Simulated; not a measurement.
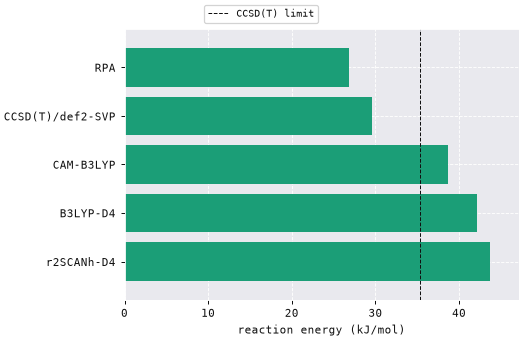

Electronic reaction energy of SnGeH₆O ([OH][GeH2][SnH3]) + SiNH₅ (N[SiH3]) → SnSiNH₇ ([SiH3][NH][SnH3]) + GeH₄O ([OH][GeH3]) (SMILES in brackets) at several levels (functionals in def2-TZVPP unless a basis is named), isolated molecules at PBE0-D4 triple-zeta geometries, minima by their frequencies, no zero-point or thermal terms. The line is frozen-core CCSD(T) at the basis limit (MP2 extrapolated from triple and quadruple zeta, plus CCSD(T) less MP2 in a smaller set). RPA holds a correlation term that converges slowly with the basis, so part of the distance to the limit is basis error. No dispersion term is added to CAM-B3LYP. The distance of CCSD(T)/def2-SVP to the limit includes basis error. Core potentials past Kr.

Which level comes closest to the line (CCSD(T) limit), and which misses most?

Answer. Closest CAM-B3LYP (38.6 kJ/mol), against 35.3 kJ/mol; farthest RPA (26.8 kJ/mol).

Give the values.

Answer.
```csv
level,kJ/mol,less CCSD(T) limit
RPA,26.8,−8.5
CCSD(T)/def2-SVP,29.6,−5.8
CAM-B3LYP,38.6,3.3
B3LYP-D4,42.2,6.8
r2SCANh-D4,43.6,8.3
CCSD(T) limit,35.3,0.0
```

Caveats: no scalar relativity up to krypton; outer-core shells are correlated without core-valence functions, which makes the correlated values less sure; spin-orbit coupling is left out, and with Sn it can shift these values.
